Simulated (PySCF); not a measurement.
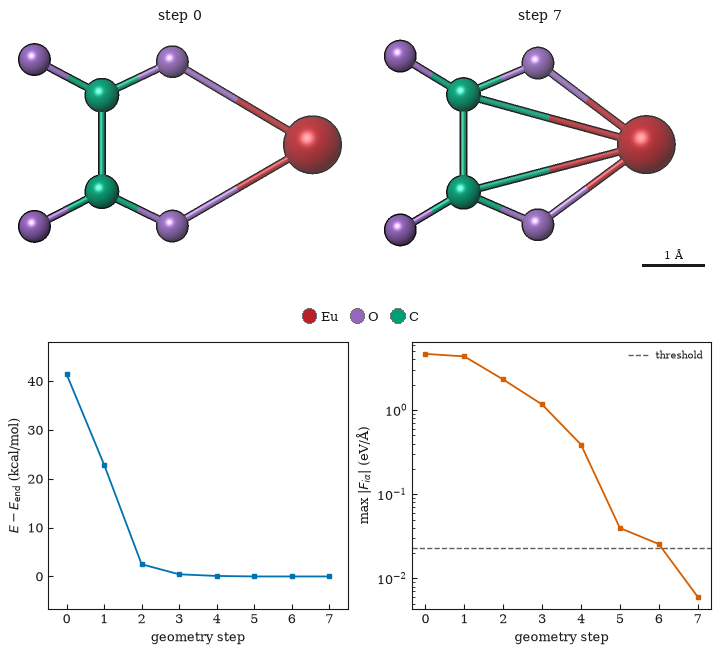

First and last geometry of a relaxation of EuC$_{2}$O$_{4}$, with the history of the run. The picture is a ball-and-stick view, seen face on.

The calculation used RKS PBE0, Eu lcecp-0-SVP with ECP53, O def2-SVP, C def2-SVP; non-relativistic Hamiltonian with scalar-relativistic core potentials; density fitting in PySCF 2.14.0.

Input file:
```
mol = gto.M(atom='''
Eu     0.00000     0.00000    -1.24834
O      1.33000    -0.00000     1.03796
O     -1.33000     0.00000     1.03796
C      0.78000    -0.00000     2.18796
C     -0.78000     0.00000     2.18796
O      1.35000    -0.00000     3.28796
O     -1.35000     0.00000     3.28796''',
    basis={'Eu': 'lcecp-0-SVP', 'O': 'def2-SVP', 'C': 'def2-SVP'},
    ecp={'Eu': 'lcecp-0-SVP'},
    charge=0, spin=0)
mf = dft.RKS(mol, xc='PBE0')
mf.grids.atom_grid = (50, 194)  # f atoms: at least (60, 302), unpruned
mf = mf.density_fit()  # Eu AutoAux, O def2-universal-JKFIT, C def2-universal-JKFIT
mf.conv_tol = 1e-08; mf.max_cycle = 55
mf.kernel(dm0)
# quasi-Newton relaxation in Cartesian coordinates to a largest gradient under 0.00045 Eh/bohr, steps kept in the point group
```

Run as
```bash
OMP_NUM_THREADS=2 python run.py
```

Question: What do the curves and the structures tell?

Answer: It converged. The atom that moves furthest after the best rigid fit is Eu1 (0.43 Å). By element the largest moves are Eu 0.43 Å, O 0.11 Å, C 0.03 Å. Near-neighbour distances that change, for instance: Eu1–O2 2.645 → 2.199 Å, Eu1–C4 3.524 → 3.085 Å, O2–C4 1.275 → 1.320 Å, C4–O6 1.239 → 1.200 Å. Among the angles between lasting bonds that change: O2–Eu1–O3 60.4° → 73.0°, Eu1–O3–C5 124.3° → 120.4°, C4–C5–O7 117.4° → 120.8°. Over 7 geometry steps the energy falls by 41.4 kcal/mol. The largest force component goes from 4.6 to 0.0061 eV/Å. Cost: 38 s on 2 threads of Arm Neoverse V1, on a shared host, peak memory 0.89 GiB.

| step | E − E(0), kcal/mol | largest force component, eV/Å |
| --- | --- | --- |
| 0 | 0.00 | 4.6497 |
| 1 | -18.54 | 4.3421 |
| 2 | -38.95 | 2.3089 |
| 3 | -41.01 | 1.1651 |
| 4 | -41.34 | 0.3894 |
| 5 | -41.45 | 0.0398 |
| 6 | -41.45 | 0.0256 |
| 7 | -41.45 | 0.0061 |
